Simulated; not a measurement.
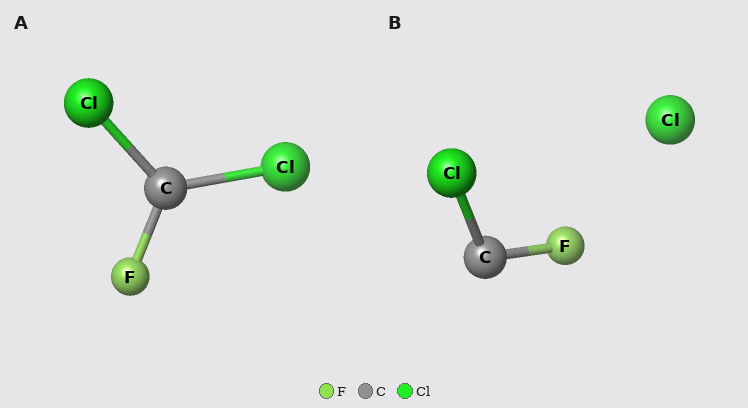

2 stationary structures of one formula. The species has charge +1 and is a spin singlet. Geometries: PBE0-D4/def2-TZVP. Electronic energies: PBE-D4/def2-TZVPP, without zero-point energy. No frequency run is at hand to confirm each as a minimum.

Which structure is the most stable?

Answer. A is lowest (C2v); B lies 117.2 kcal/mol above it (Cs).

Cost: of two timed runs behind this (PBE-D4/def2-TZVPP; inputs of 4 atoms), the shorter needed 1.3 s of wall time and the longer 3.1 s, on 2 threads of Arm Neoverse V1. The hosts were shared, and the program was a development build.
